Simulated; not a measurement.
**SnCl2F2: geometry relaxation**

The run: geometry relaxation of SnCl2F2, SMILES [F][Sn]([F])([Cl])[Cl]. Method and program: B3LYP/def2-SVP, RKS, core potentials def2-SVP.

The geometry comes from this level: PBE0-D4/def2-TZVP. Figures and captions count atoms from 1; the log counts them from 0 in places.

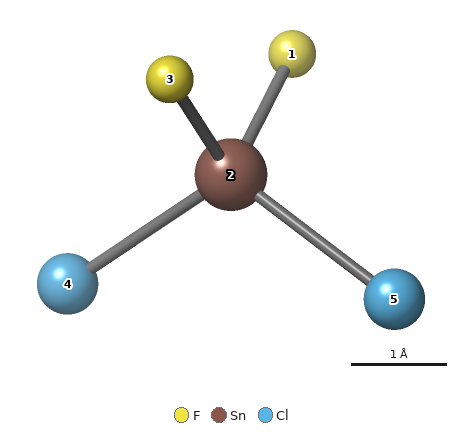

Figure 1. The input geometry (ball-and-stick view, seen at a tilt; atoms are numbered from 1 in the order of the input). Sticks mark near contacts.

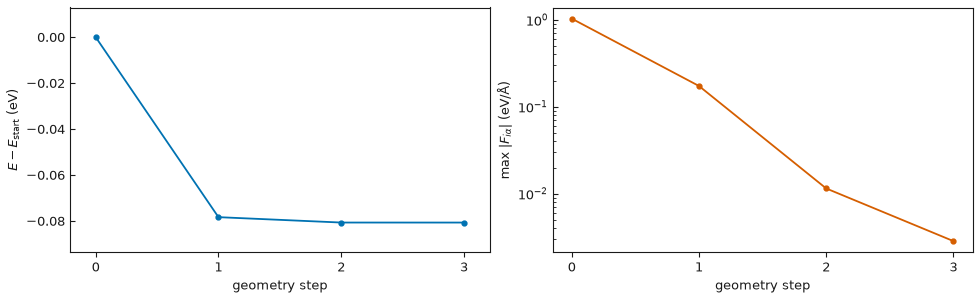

Figure 2. Progress of the relaxation, step by step (the first geometry is step 0 here and step 1 in the log).

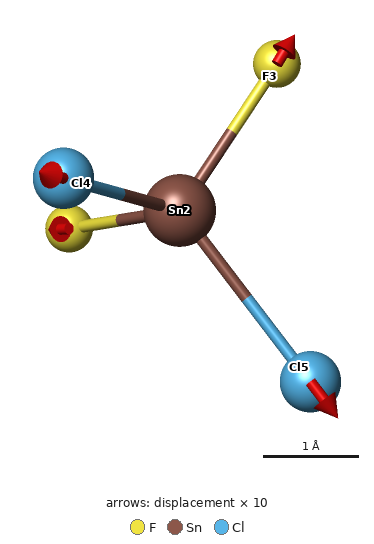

Figure 3. The starting structure with the displacements as red arrows, magnified 10 times (ball-and-stick view, seen at a tilt). The two geometries are laid on each other by the best rigid fit. Over 3 geometry steps the energy falls by 0.081 eV. Largest force component: 1 eV/Å at the start, 0.0028 eV/Å at the end. The largest moves after the best rigid fit, 0.049 Å, are those of Cl4 and Cl5. By element the largest moves are Cl 0.049 Å, F 0.038 Å, Sn 0.004 Å. Among the contacts that change: Sn2–Cl4 2.271 → 2.321 Å, F1–Sn2 1.887 → 1.922 Å. (Atoms are counted from 1 in the order of the input.)

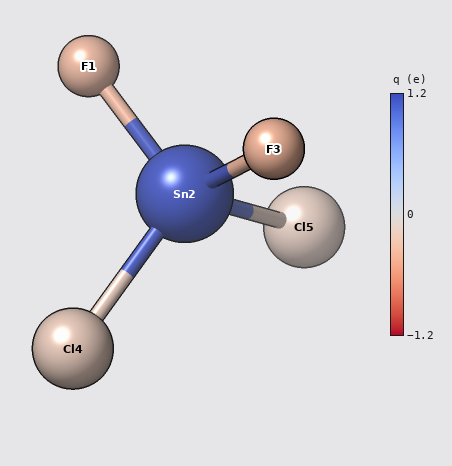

Figure 4. Mulliken charges, as the colour of each atom (ball-and-stick view, seen at a tilt; atoms are numbered from 1 in the order of the input). By element: F −0.38, Sn +1.15 and Cl −0.19 e.

The input that produced these results follows, with the program's output.

## Input file
```yaml
crystal:
  periodic: [false, false, false]
  atoms:
    - {symbol: F, position_ang: [-0.136000, -0.318500, 1.871500]}
    - {symbol: Sn, position_ang: [0.031600, -0.036600, 0.013600]}
    - {symbol: F, position_ang: [1.509000, -1.080200, -0.523100]}
    - {symbol: Cl, position_ang: [-1.837700, -0.793000, -1.030000]}
    - {symbol: Cl, position_ang: [0.483000, 2.154700, -0.373400]}
basis:
  gaussian:
    orbitals: def2-SVP
hamiltonian:
  xc: {name: B3LYP}
relax: {}
```

Run as:
```bash
dft run input.yaml --threads 1 --pin off --max-ram 3480MiB --events-out events.jsonl --progress --plain --runs-dir runs
```

## What the program printed
```
The last accepted step is kept in runs//last_step.txt (removed where the run ends without a failure and the disk answers)
Functional definition: B3LYP
  name "B3LYP"
  parameter a0 = 0.2
  parameter ax = 0.72
  parameter ac = 0.81
  exchange = (1 - a0 - ax)*slater_x + ax*b88_x + a0*exact_x
  correlation = (1 - ac)*vwn_rpa_c + ac*lyp_c
987 factors; integrals over basis functions are off by at most 2.1e-4 eV
mean field evaluation 1: about -36299.5617 eV, gradient 5.1e1 eV
mean field evaluation 2: about -36285.0243 eV, gradient 1.1e2 eV
mean field evaluation 4: about -36304.1146 eV, gradient 3.9e0 eV
mean field evaluation 8: about -36304.1915 eV, gradient 4.4e-2 eV
mean field -36304.19150945 eV, -1334.1544301074 hartree, gradient 3.3e-5 eV, S^2 0.000000; 0 other end points of the search recorded, 0 dependent functions left out
the calculation of the forces begins
reference -36304.19174397 eV, -1334.1544387260 hartree; 37, 37 occupied and 53, 53 virtual orbitals, 987 factors
relax step   1: F+E_penalty+E_count = -36304.19150945 eV  Δ(F+E_penalty+E_count) = +0.000e0 eV  max|allowed force component| = 1.035e0 eV/Å  Δτ_max = 0.0000 Å  (26 SCF iters, accepted)
these checks for a lower state are left out or cut short: starts, cluster_reference, orbital_swaps, neighbouring_geometries, increment
987 factors; integrals over basis functions are off by at most 2.3e-4 eV
mean field evaluation 16: about -36304.1984 eV, gradient 5.6e0 eV
mean field -36304.26982760 eV, -1334.1573082464 hartree, gradient 1.2e-5 eV, S^2 0.000000; 0 other end points of the search recorded, 0 dependent functions left out
the calculation of the forces begins
reference -36304.27006321 eV, -1334.1573169051 hartree; 37, 37 occupied and 53, 53 virtual orbitals, 987 factors
relax step   2: F+E_penalty+E_count = -36304.26982760 eV  Δ(F+E_penalty+E_count) = -7.832e-2 eV  max|allowed force component| = 1.736e-1 eV/Å  Δτ_max = 0.0600 Å  (30 SCF iters, accepted)
these checks for a lower state are left out or cut short: starts, cluster_reference, orbital_swaps, neighbouring_geometries, increment
987 factors; integrals over basis functions are off by at most 2.3e-4 eV
mean field -36304.27217192 eV, -1334.1573943986 hartree, gradient 1.2e-5 eV, S^2 0.000000; 0 other end points of the search recorded, 0 dependent functions left out
the calculation of the forces begins
reference -36304.27240727 eV, -1334.1574030476 hartree; 37, 37 occupied and 53, 53 virtual orbitals, 987 factors
relax step   3: F+E_penalty+E_count = -36304.27217192 eV  Δ(F+E_penalty+E_count) = -2.344e-3 eV  max|allowed force component| = 1.148e-2 eV/Å  Δτ_max = 0.0126 Å  (32 SCF iters, accepted)
these checks for a lower state are left out or cut short: starts, cluster_reference, orbital_swaps, neighbouring_geometries, increment
987 factors; integrals over basis functions are off by at most 2.3e-4 eV
mean field evaluation 32: about -36304.2722 eV, gradient 2.9e-5 eV
mean field -36304.27217896 eV, -1334.1573946574 hartree, gradient 8.0e-5 eV, S^2 0.000000; 0 other end points of the search recorded, 0 dependent functions left out
the calculation of the forces begins
reference -36304.27241429 eV, -1334.1574033055 hartree; 37, 37 occupied and 53, 53 virtual orbitals, 987 factors
relax step   4: F+E_penalty+E_count = -36304.27217896 eV  Δ(F+E_penalty+E_count) = -7.043e-6 eV  max|allowed force component| = 2.844e-3 eV/Å  Δτ_max = 0.0015 Å  (22 SCF iters, accepted)
987 factors; integrals over basis functions are off by at most 2.3e-4 eV
mean field -36304.27217896 eV, -1334.1573946574 hartree, gradient 8.0e-5 eV, S^2 0.000000; 1 other end points of the search recorded, 0 dependent functions left out
the calculation of the forces begins
reference -36304.27241429 eV, -1334.1574033055 hartree; 37, 37 occupied and 53, 53 virtual orbitals, 987 factors
Total energy: -36304.27241429 eV, -1334.1574033055 hartree
Atom 0 at    -0.136925    -0.326021     1.908512 Å, force    -0.000723     0.000743    -0.000768 eV/Å
Atom 1 at     0.033658    -0.038681     0.015606 Å, force     0.002797    -0.002844     0.002838 eV/Å
Atom 2 at     1.538832    -1.101956    -0.530889 Å, force    -0.000753     0.000758    -0.000728 eV/Å
Atom 3 at    -1.877891    -0.808716    -1.052601 Å, force    -0.000779     0.000521    -0.000705 eV/Å
Atom 4 at     0.492226     2.201774    -0.382027 Å, force    -0.000542     0.000822    -0.000638 eV/Å
Dipole moment:    -0.176025     0.178141    -0.177588 e Å
```

## Trajectory as extended XYZ (Å, eV, eV/Å), 4 frames, from step=1 to step=4
```
5
Properties=species:S:1:pos:R:3:forces:R:3 step=1 energy=-36304.19151
F    -0.1360   -0.3185    1.8715   -0.0871  -0.1620   1.0350
Sn    0.0316   -0.0366    0.0136   -0.1623   0.1643  -0.1680
F     1.5090   -1.0802   -0.5231    0.8209  -0.5817  -0.2902
Cl   -1.8377   -0.7930   -1.0300   -0.7526  -0.3035  -0.4204
Cl    0.4830    2.1547   -0.3734    0.1810   0.8829  -0.1564
5
Properties=species:S:1:pos:R:3:forces:R:3 step=2 energy=-36304.26983
F    -0.1332   -0.3285    1.9066   -0.0135  -0.0028   0.0603
Sn    0.0343   -0.0393    0.0162   -0.1384   0.1403  -0.1403
F     1.5379   -1.1023   -0.5261    0.0461  -0.0303  -0.0268
Cl   -1.8866   -0.8158   -1.0563    0.1474   0.0664   0.0801
Cl    0.4975    2.2124   -0.3818   -0.0415  -0.1736   0.0267
5
Properties=species:S:1:pos:R:3:forces:R:3 step=3 energy=-36304.27217
F    -0.1368   -0.3262    1.9089   -0.0003  -0.0016   0.0082
Sn    0.0344   -0.0394    0.0164   -0.0113   0.0114  -0.0115
F     1.5392   -1.1023   -0.5308    0.0065  -0.0047  -0.0018
Cl   -1.8779   -0.8073   -1.0531    0.0046   0.0000   0.0031
Cl    0.4910    2.2016   -0.3828    0.0005  -0.0051   0.0020
5
Properties=species:S:1:pos:R:3:forces:R:3 step=4 energy=-36304.27218
F    -0.1369   -0.3260    1.9085   -0.0007   0.0007  -0.0008
Sn    0.0337   -0.0387    0.0156    0.0028  -0.0028   0.0028
F     1.5388   -1.1020   -0.5309   -0.0008   0.0008  -0.0007
Cl   -1.8779   -0.8087   -1.0526   -0.0008   0.0005  -0.0007
Cl    0.4922    2.2018   -0.3820   -0.0005   0.0008  -0.0006
```

## Key numbers

| quantity | value |
| --- | --- |
| outcome | converged |
| total energy | −1334.157403 hartree |
| basis functions | 90 |
| largest force | 0.005 eV/Å |
| SCF solution under orbital rotations | stable |
| dipole moment | 1.47 D |
| hardware | 1 thread of Intel Xeon @ 2.50GHz (Skylake/Cascade Lake), 128 GiB of memory available, shared host |
| wall time | 25 s |
| peak memory | 0.23 GiB |
